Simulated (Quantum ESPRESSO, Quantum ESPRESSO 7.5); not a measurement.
# 1T-SnS2, 1 layer, rectangular cell: a series in strain along the first axis

Wanted: a table for 1T-SnS2, 1 layer, rectangular cell against strain along the first axis, and what can be fitted to it.

Method: plane-wave DFT, PBE, GBRV ultrasoft pseudopotentials, in Quantum ESPRESSO 7.5.

## Step 1: The structure

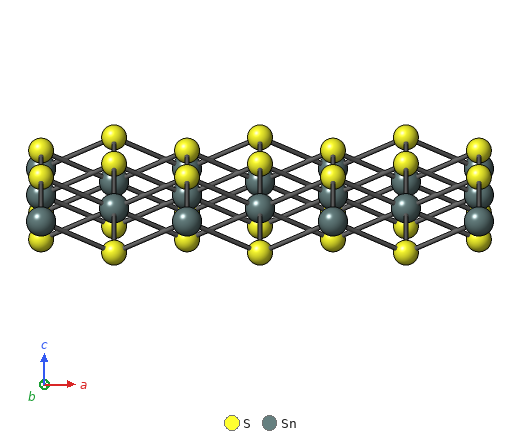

The starting structure, seen nearly edge on (sulfur yellow, tin teal). 3×2×1 cells are drawn. Some periodic images of atoms are drawn too.

The cell holds 6 atoms: 4 S and 2 Sn. Cell: a = 3.700 Å, b = 6.409 Å, c = 16.815 Å, α = 90.0°, β = 90.0°, γ = 90.0°. It derives from SnS2. Vacuum lies along c.

Set-up: Cell and atoms are first relaxed; each strained cell is then held, the other axis too, and the atoms relax in it. A periodic run with 15 Å of vacuum in the starting cell gives the vacuum levels, and bands follow along a path.

Members -2, -1, 0, 1 and 2 took the same steps and show in the table alone.

## Step 2: Relaxing cell and ions of the reference

What the set-up leaves free in this member is relaxed.

The input, ref.relax.in:

```
&control
  prefix = 'ref.relax'
  outdir = './out'
  pseudo_dir = './pseudo'
  nstep = 80
  forc_conv_thr = 0.0004
  calculation = 'vc-relax'
  etot_conv_thr = 1e-06
/
&system
  ibrav = 0
  nat = 6
  ntyp = 2
  ecutwfc = 50
  ecutrho = 250
  occupations = 'smearing'
  smearing = 'fd'
  degauss = 0.004
/
&electrons
  conv_thr = 1e-09
  mixing_beta = 0.4
  electron_maxstep = 120
  mixing_mode = 'plain'
/
&ions
/
&cell
  cell_dofree = '2Dxy'
  press_conv_thr = 0.3
/
ATOMIC_SPECIES
  S   32.0600  s_pbe_v1.4.uspp.F.UPF
  Sn  118.7100  sn_pbe_v1.4.uspp.F.UPF
CELL_PARAMETERS angstrom
  3.70000000000000 0.00000000000000 0.00000000000000
  0.00000000000000 6.40858798800485 0.00000000000000
  0.00000000000000 0.00000000000000 16.81516684265295
ATOMIC_POSITIONS crystal
  S   0.500000000000 0.166666666600 0.446025904481
  S   0.000000000100 0.666666666600 0.446025904481
  Sn  0.000000000000 0.000000000000 0.500000000000
  Sn  0.500000000000 0.500000000000 0.500000000000
  S   0.000000000000 0.333333333400 0.553974095519
  S   0.500000000000 0.833333333400 0.553974095519
K_POINTS automatic
  8 4 1 0 0 0
```

Command:

```
OMP_NUM_THREADS=1 mpirun -n 4 pw.x -nk 2 -in ref.relax.in > ref.relax.out
```

Log:

```text
Program PWSCF v.7.5 starts
[citation notice left out]

     Parallel version (MPI & OpenMP), running on       4 processor cores
     Number of MPI processes:                 4
     Threads/MPI process:                     1

     MPI processes distributed on     1 nodes
[...]
Current dimensions of program PWSCF are:
     Max number of different atomic species (ntypx) = 10
     Max number of k-points (npk) =  40000
     Max angular momentum in pseudopotentials (lmaxx) =  4
     Found identity + ( -0.5000 -0.5000  0.0000) symmetry
     This is a supercell, fractional translations are disabled
     Message from routine setup:
     using ibrav=0 with symmetry is DISCOURAGED, use correct ibrav instead

     K-points division:     npool     =       2
     R & G space division:  proc/nbgrp/npool/nimage =       2
     Subspace diagonalization in iterative solution of the eigenvalue problem:
     a serial algorithm will be used

     Parallelization info
     --------------------
     sticks:   dense  smooth     PW     G-vecs:    dense   smooth      PW
     Min         843     676    194                89849    64312    9952
     Max         844     677    195                89856    64319    9961
     Sum        1687    1353    389               179705   128631   19913

     Using Slab Decomposition

     bravais-lattice index     =            0
     lattice parameter (alat)  =       6.9920  a.u.
     unit-cell volume          =    2690.6788 (a.u.)^3
     number of atoms/cell      =            6
     number of atomic types    =            2
     number of electrons       =        52.00
     number of Kohn-Sham states=           31
     kinetic-energy cutoff     =      50.0000  Ry
     charge density cutoff     =     250.0000  Ry
     scf convergence threshold =      1.0E-09
     mixing beta               =       0.4000
     number of iterations used =            8  plain     mixing
     energy convergence thresh.=      1.0E-06
     force convergence thresh. =      4.0E-04
     press convergence thresh. =      3.0E-01
     Exchange-correlation=  SLA  PW   PBX  PBC
                           (   1   4   3   4   0   0   0)
     nstep                     =           80

     celldm(1)=   6.991987  celldm(2)=   0.000000  celldm(3)=   0.000000
     celldm(4)=   0.000000  celldm(5)=   0.000000  celldm(6)=   0.000000

     crystal axes: (cart. coord. in units of alat)
               a(1) = (   1.000000   0.000000   0.000000 )
               a(2) = (   0.000000   1.732051   0.000000 )
               a(3) = (   0.000000   0.000000   4.544640 )

     reciprocal axes: (cart. coord. in units 2 pi/alat)
               b(1) = (  1.000000  0.000000  0.000000 )
               b(2) = (  0.000000  0.577350  0.000000 )
               b(3) = (  0.000000  0.000000  0.220039 )

     PseudoPot. # 1 for S  read from file:
     ./pseudo/s_pbe_v1.4.uspp.F.UPF
     Pseudo is Ultrasoft + core correction, Zval =  6.0
     Generated by new atomic code, or converted to UPF format
     Using radial grid of  907 points,  6 beta functions with:
                l(1) =   0
                l(2) =   0
                l(3) =   1
                l(4) =   1
                l(5) =   2
                l(6) =   2
     Q(r) pseudized with  8 coefficients,  rinner =    1.300   1.300   1.300
                                                       1.300   1.300

     PseudoPot. # 2 for Sn read from file:
     ./pseudo/sn_pbe_v1.4.uspp.F.UPF
     Pseudo is Ultrasoft + core correction, Zval = 14.0
     Generated by new atomic code, or converted to UPF format
     Using radial grid of  891 points,  6 beta functions with:
                l(1) =   0
                l(2) =   0
                l(3) =   1
                l(4) =   1
                l(5) =   2
                l(6) =   2
     Q(r) pseudized with  8 coefficients,  rinner =    1.350   1.350   1.350
                                                       1.350   1.350

     atomic species   valence    mass     pseudopotential
     S                 6.00    32.06000     S ( 1.00)
     Sn               14.00   118.71000     Sn( 1.00)

      4 Sym. Ops., with inversion, found

   Cartesian axes

     site n.     atom                  positions (alat units)
         1        S      tau(   1) = (   0.5000000   0.2886751   2.0270270  )
         2        S      tau(   2) = (   0.0000000   1.1547005   2.0270270  )
         3        Sn     tau(   3) = (   0.0000000   0.0000000   2.2723198  )
         4        Sn     tau(   4) = (   0.5000000   0.8660254   2.2723198  )
         5        S      tau(   5) = (   0.0000000   0.5773503   2.5176127  )
         6        S      tau(   6) = (   0.5000000   1.4433757   2.5176127  )

     number of k points=    15  Fermi-Dirac smearing, width (Ry)=  0.0040
                       cart. coord. in units 2pi/alat
        k(    1) = (   0.0000000   0.0000000   0.0000000), wk =   0.0625000
        k(    2) = (   0.0000000   0.1443376   0.0000000), wk =   0.1250000
        k(    3) = (   0.0000000  -0.2886751   0.0000000), wk =   0.0625000
        k(    4) = (   0.1250000   0.0000000   0.0000000), wk =   0.1250000
        k(    5) = (   0.1250000   0.1443376   0.0000000), wk =   0.2500000
        k(    6) = (   0.1250000  -0.2886751   0.0000000), wk =   0.1250000
        k(    7) = (   0.2500000   0.0000000   0.0000000), wk =   0.1250000
        k(    8) = (   0.2500000   0.1443376   0.0000000), wk =   0.2500000
        k(    9) = (   0.2500000  -0.2886751   0.0000000), wk =   0.1250000
        k(   10) = (   0.3750000   0.0000000   0.0000000), wk =   0.1250000
[...]
k(   15) = (  -0.5000000  -0.2886751   0.0000000), wk =   0.0625000

     Dense  grid:   179705 G-vectors     FFT dimensions: (  36,  64, 160)

     Smooth grid:   128631 G-vectors     FFT dimensions: (  32,  60, 144)

     Estimated max dynamical RAM per process >     243.21 MB

     Estimated total dynamical RAM >     928.98 MB

     Check: negative core charge=   -0.000001

     Initial potential from superposition of free atoms

     starting charge      49.9998, renormalised to      52.0000

     negative rho (up, down):  3.306E-04 0.000E+00
     Starting wfcs are   34 randomized atomic wfcs

     total cpu time spent up to now is        2.1 secs

     per-process dynamical memory:   104.5 Mb

     Self-consistent Calculation

     iteration #  1     ecut=    50.00 Ry     beta= 0.40
     Davidson diagonalization with overlap
     ethr =  1.00E-02,  avg # of iterations =  5.2

     negative rho (up, down):  1.993E-04 0.000E+00

[...]
S                0.5000000000        0.8333226309        0.5725147641

[...]
NEW-OLD atomic charge density approx. for the potential
     New effective cutoffs (rho, wfc):  249.12   49.79

     Check: negative core charge=   -0.000001

     negative rho (up, down):  6.648E-04 0.000E+00

     total cpu time spent up to now is      126.4 secs

     per-process dynamical memory:   125.9 Mb

     Self-consistent Calculation

     iteration #  1     ecut=    50.00 Ry     beta= 0.40
     Davidson diagonalization with overlap
     c_bands:  1 eigenvalues not converged
     c_bands:  1 eigenvalues not converged
     ethr =  1.00E-06,  avg # of iterations = 17.1

     negative rho (up, down):  6.382E-04 0.000E+00

     total cpu time spent up to now is      140.8 secs

     total energy              =    -414.97288104 Ry
     estimated scf accuracy    <       0.01529111 Ry

[...]
iteration # 10     ecut=    50.00 Ry     beta= 0.40
[...]
negative rho (up, down):  6.373E-04 0.000E+00

[...]
End of self-consistent calculation

[...]
the Fermi energy is    -1.9081 ev

!    total energy              =    -414.97583744 Ry
     estimated scf accuracy    <          1.1E-10 Ry
     smearing contrib. (-TS)   =      -0.00000024 Ry
     internal energy E=F+TS    =    -414.97583720 Ry

     The total energy is F=E-TS. E is the sum of the following terms:
     one-electron contribution =   -1335.67887958 Ry
     hartree contribution      =     680.55599557 Ry
     xc contribution           =    -119.96812102 Ry
     ewald contribution        =     360.11516783 Ry

     convergence has been achieved in  10 iterations

     negative rho (up, down):  6.373E-04 0.000E+00

     Forces acting on atoms (cartesian axes, Ry/au):

     atom    1 type  1   force =    -0.00000000    0.00004354   -0.06092779
     atom    2 type  1   force =     0.00000000    0.00004330   -0.06092750
     atom    3 type  2   force =     0.00000000    0.00000000    0.00000000
     atom    4 type  2   force =     0.00000000    0.00000000    0.00000000
     atom    5 type  1   force =    -0.00000000   -0.00004330    0.06092750
     atom    6 type  1   force =    -0.00000000   -0.00004354    0.06092779

     Total force =     0.121855     Total SCF correction =     0.000003

     Computing stress (Cartesian axis) and pressure

     negative rho (up, down):  6.373E-04 0.000E+00
          total   stress  (Ry/bohr**3)                   (kbar)     P=        8.59
   0.00000267   0.00000000   0.00000000            0.39        0.00        0.00
   0.00000000   0.00000282   0.00000003            0.00        0.41        0.00
   0.00000000   0.00000003   0.00016976            0.00        0.00       24.97

     Energy error            =      1.7E-01 Ry
     Gradient error          =      6.1E-02 Ry/Bohr
     Cell gradient error     =      4.1E-01 kbar

     number of scf cycles    =   3
     number of bfgs steps    =   2

     enthalpy           old  =    -414.8022277650 Ry
     enthalpy           new  =    -414.9758374352 Ry

     CASE: enthalpy          _new < enthalpy          _old

     new trust radius        =       0.1854907304 bohr
     new conv_thr            =       0.0000000010 Ry

     new unit-cell volume =   3021.19200 a.u.^3 (   447.69446 Ang^3 )
     density =      1.35627 g/cm^3

CELL_PARAMETERS (angstrom)
   3.920691221   0.000000000   0.000000000
   0.000000000   6.790752528   0.000000000
   0.000000000   0.000000000  16.815166843

ATOMIC_POSITIONS (crystal)
S                0.5000000000        0.1666853224        0.4216478003
S                0.0000000001        0.6666853013        0.4216478105
Sn               0.0000000000        0.0000000000        0.5000000000
Sn               0.5000000000        0.5000000000        0.5000000000
S                0.0000000000        0.3333146987        0.5783521895
S                0.5000000000        0.8333146776        0.5783521997

[...]
NEW-OLD atomic charge density approx. for the potential
     New effective cutoffs (rho, wfc):  249.05   49.76

     negative rho (up, down):  6.468E-04 0.000E+00

     total cpu time spent up to now is      185.8 secs

     per-process dynamical memory:   125.9 Mb

[...]
!    total energy              =    -415.00495390 Ry
[...]
Total force =     0.050182     Total SCF correction =     0.000004
[...]
number of bfgs steps    =   3
[...]
new trust radius        =       0.0975446778 bohr
[...]
!    total energy              =    -415.01227158 Ry
[...]
Total force =     0.019334     Total SCF correction =     0.000005
[...]
number of bfgs steps    =   4
[...]
new trust radius        =       0.0911738298 bohr
[...]
!    total energy              =    -415.01936707 Ry
[...]
Total force =     0.004767     Total SCF correction =     0.000011
[...]
number of bfgs steps    =   5
[...]
new trust radius        =       0.1002912114 bohr
[...]
!    total energy              =    -415.02656210 Ry
[...]
Total force =     0.018557     Total SCF correction =     0.000013
[...]
number of bfgs steps    =   6
[...]
new trust radius        =       0.1504370826 bohr
[...]
!    total energy              =    -415.03545503 Ry
[...]
Total force =     0.027801     Total SCF correction =     0.000033
[...]
number of bfgs steps    =   7
[...]
new trust radius        =       0.2256558040 bohr
[...]
!    total energy              =    -415.04478796 Ry
[...]
Total force =     0.027333     Total SCF correction =     0.000028
[...]
number of bfgs steps    =   8
[...]
new trust radius        =       0.1537269041 bohr
[...]
Self-consistent Calculation

     iteration #  1     ecut=    50.00 Ry     beta= 0.40
     Davidson diagonalization with overlap
     ethr =  1.00E-06,  avg # of iterations =  9.6

     negative rho (up, down):  4.040E-04 0.000E+00

     total cpu time spent up to now is      508.6 secs

     total energy              =    -415.04779351 Ry
     estimated scf accuracy    <       0.00021309 Ry

[...]
iteration #  8     ecut=    50.00 Ry     beta= 0.40
[...]
negative rho (up, down):  4.117E-04 0.000E+00

[...]
End of self-consistent calculation

          k = 0.0000 0.0000 0.0000 ( 16059 PWs)   bands (ev):

   -23.0737 -23.0065 -23.0065 -22.9798 -22.9709 -22.9651 -22.9420 -22.9419
   -22.9150 -22.9133 -15.5433 -13.8686 -13.7462 -13.2218  -8.8480  -7.1738
    -6.4649  -4.3439  -4.2420  -3.0990  -2.7390  -2.6348  -2.6324  -2.4634
    -2.2721  -2.2721  -0.6838   0.1723   1.6757   2.5580   3.2579

          k = 0.0000 0.1455 0.0000 ( 16043 PWs)   bands (ev):

   -23.0627 -23.0142 -22.9973 -22.9754 -22.9716 -22.9588 -22.9482 -22.9421
   -22.9235 -22.9208 -15.3748 -14.2121 -13.7476 -13.2033  -8.4003  -7.2170
    -6.0998  -4.2701  -4.1694  -3.7130  -3.0514  -3.0253  -2.8882  -2.7344
    -2.4032  -2.1890  -0.3862   0.6457   2.3406   2.6606   3.1378

          k = 0.0000-0.2911 0.0000 ( 16040 PWs)   bands (ev):

   -23.0370 -23.0370 -22.9795 -22.9795 -22.9637 -22.9637 -22.9392 -22.9392
   -22.9379 -22.9379 -14.8938 -14.8938 -13.4515 -13.4515  -7.5758  -7.5758
    -5.1662  -5.1662  -3.8911  -3.8911  -3.6888  -3.6888  -2.8463  -2.8463
    -2.2661  -2.2661   0.3402   0.3402   2.6852   2.6852   3.9550

          k = 0.1260 0.0000 0.0000 ( 16043 PWs)   bands (ev):

   -23.0633 -23.0118 -22
[key lines of the parts left out:]
total energy              =    -415.04783613 Ry
the Fermi energy is    -1.6301 ev
convergence has been achieved in   9 iterations
```

Run time: 12 min. Hardware: 4 MPI ranks of Arm Neoverse V1, shared host; peak memory 1.1 GiB.

Relaxation path:

```tsv
step	energy less that of the first step (eV)	largest force (eV/Å)	volume (Å³)
1	0.0000	6.2105	398.72
2	-3.9025	3.8723	419.40
3	-6.2646	1.5665	441.21
4	-6.6608	0.6451	447.69
5	-6.7603	0.2486	447.12
6	-6.8569	0.0613	441.69
7	-6.9548	0.2386	433.61
8	-7.0757	0.3574	421.64
9	-7.2027	0.3514	403.99
10	-7.2442	0.1225	392.19
11	-7.2478	0.0265	393.68
12	-7.2480	0.0015	394.21
13	-7.2480	0.0013	394.21
14	-7.2388	0.0013	394.21
```

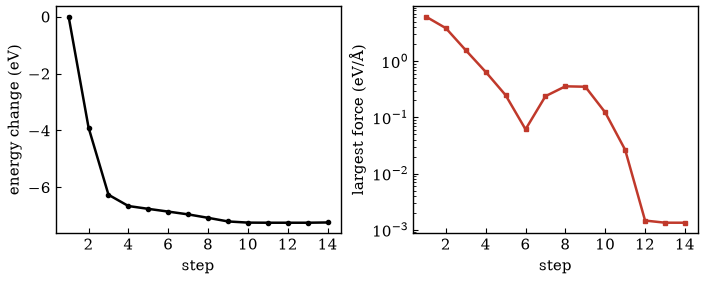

Energy and largest force along the relaxation.

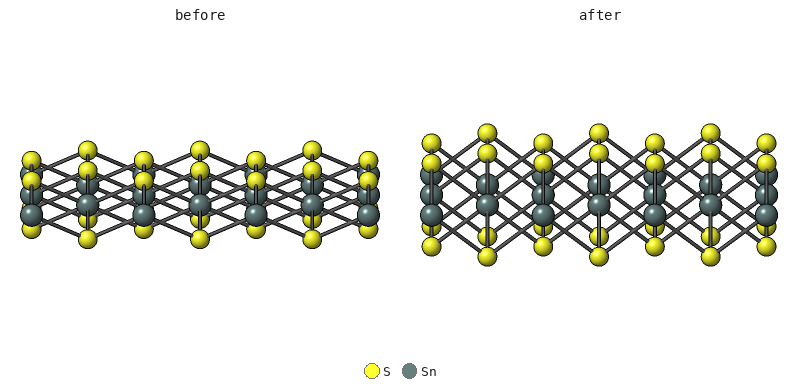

The structure before and after the relaxation, drawn at the same scale.

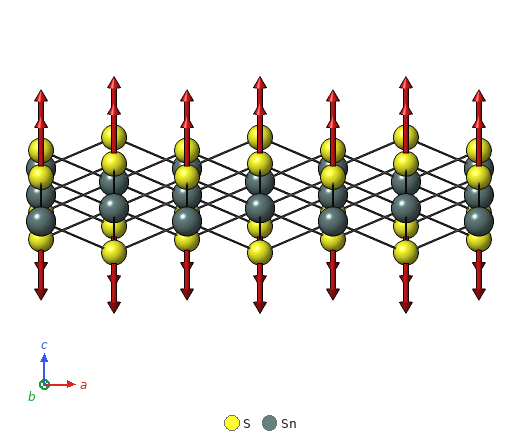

Displacements in the relaxation, exaggerated, measured against the changing cell; the longest in the cell stands for 0.58 Å. 3×2×1 cells are drawn. Some periodic images of atoms are drawn too.

```tsv
cell as run	before	after	change
a (Å)	3.700	3.679	-0.6 %
b (Å)	6.409	6.372	-0.6 %
```

The atoms that moved most (Å, along periodic axes as changes of fractional coordinates times the final cell, across vacuum about the mean position):

```tsv
atom	dx	dy	dz	length
S5	0.000	0.000	0.578	0.578
S2	0.000	0.000	-0.578	0.578
S6	0.000	0.000	0.578	0.578
S1	0.000	0.000	-0.578	0.578
```

 The last row is no step: it is a fresh SCF in the final cell with a new plane-wave basis, +9 meV from the row before.

Read from the output:

| Quantity | Value |
| --- | --- |
| free energy | -5647.0081 eV |
| Fermi energy | -1.462 eV |

(Part 1 of 7 ends here.)

[Logs are printed without paths, hosts, clocks, repeated set-up lines and the standing remarks that a program may print on its own settings, such as how far it seeks lower states.]

[Hosts, paths, dates, database ids (printed as entryN), source tags and the programs' standing remarks are cut or masked in the printed files.]

[Maps of the electrostatic potential energy from the unnamed code leave out the sawtooth potential of an applied field or a dipole correction, so their vacuum need not be flat; planar profiles and work functions include it.]
